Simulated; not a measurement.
**AgCl: Wannier-function calculation**

- system: AgCl (4 atoms in the cell)
- method: maximally localised Wannier functions of PBE bands, plane waves, PAW

The structure was built on a prototype by a generator. The geometry comes from this level: r2SCAN. It belongs to a series of runs on one base structure; here: metal d.

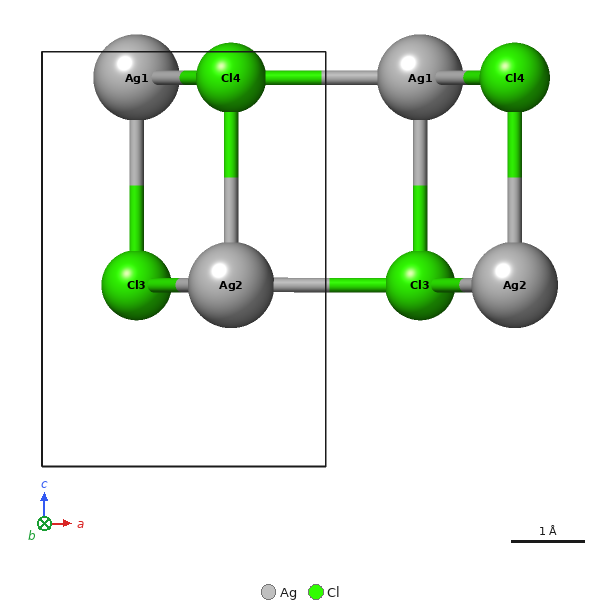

*The structure (ball-and-stick view of the cell of the calculation, repeated 2 × 1 × 1, along the b axis; atoms are numbered from 1 in the order of the input). An atom can appear more than once, as a periodic image.*

Near neighbours in the periodic cell (some may lie outside the picture): Ag has 5 Cl at 2.61 to 2.86 Å; Cl has 5 Ag at 2.61 to 2.86 Å.

Input:
```yaml
crystal:
  lattice:
    - [4.5197423908, 0.0, 0.0]
    - [-2.2598711954, 3.914211729, 0.0]
    - [0.0, 0.0, 5.722498068]
  atoms:
    - { symbol: Ag, position: [0.3333333333, 0.6666666667, -0.0622203148] }
    - { symbol: Ag, position: [0.6666666667, 0.3333333333, 0.4377796852] }
    - { symbol: Cl, position: [0.3333333333, 0.6666666667, 0.4372203148] }
    - { symbol: Cl, position: [0.6666666667, 0.3333333333, 0.9372203148] }
kpoints:
  mp_grid: { grid: [6, 6, 4] }
  band_path:
    path:
      - [[0.0, 0.0, 0.0], [0.5, -6.370531316262e-17, -9.308068425812e-33], [0.3333333333333, 0.3333333333333, -7.782307289089e-33], [0.0, 0.0, 0.0], [4.944851101411e-49, -1.825403218811e-49, 0.5], [0.5, -6.370531316262e-17, 0.5], [0.3333333333333, 0.3333333333333, 0.5], [4.944851101411e-49, -1.825403218811e-49, 0.5]]
      - [[0.5, -6.370531316262e-17, 0.5], [0.5, -6.370531316262e-17, -9.308068425812e-33]]
      - [[0.3333333333333, 0.3333333333333, 0.5], [0.3333333333333, 0.3333333333333, -7.782307289089e-33]]
    npoints: 10
hamiltonian:
  xc: pbe
scf:
  occupations: { method: fixed }
  n_extra_bands: 6
output:
  forces: false
  stress: false
  eigenvalues: true
  wannier:
    kmesh: [6, 6, 4]
    projections: [{ species: Ag, l: d, shell: 4 }]
    minimise: true
    write_hr: true
    conv_tol: 1.0e-08
    max_iter: 3000
```

Run on 4 threads of Arm Neoverse V2, 24 GiB of memory available, shared host.

Command:
```bash
dft run input.yaml --threads 4 --pin off --max-ram 3686MiB --backend cpu --events-out ev --progress --plain --runs-dir out
```

Log:
```
Error: inconsistent input (output.wannier, hamiltonian.pseudopotentials): output.wannier: this run holds the 12 operations that detection took, and crystal.atoms[].position lies near others that were not taken. On PAW files bands that the crystal's symmetry makes degenerate can then part by more than the end of the set can be checked for, and the set is refused — if the symmetric sites are meant (of a frozen-density pass: in the run whose state it reads), write each position of crystal.atoms that the symmetry fixes as a fraction (1/3) or to more decimals, or raise crystal.symmetry.tolerance (where the deck also draws the warning structure_left_as_typed, near_symmetry_operation_missed_by_atoms or symmetry_narrowed_to_a_group, go by the way out that it names instead; else the others lie within 1e-3); or set crystal.symmetry: { detect: false, analysis: as_solved } (a key that needs symmetry detection or time reversal refuses this as the deck is read), under which the count is checked by the level width alone
```

What the run reported:

```json
{"quantity": "outcome", "value": "refused by the program"}
{"quantity": "space group (tolerance 0.01 Å)", "value": "P6₃/mmc (194)"}
```

Diagnosis:

The program refused the input: “inconsistent input (output.wannier, hamiltonian.pseudopotentials): output.wannier: this run holds the 12 operations that detection took, and crystal.atoms[].position lies near others that were not taken …”

Time and hardware: the run behind this (4 atoms in its input) lasted 0.05 s of wall time on 4 threads of Arm Neoverse V2. The machine was shared, so the time is rough. The program was a development build.
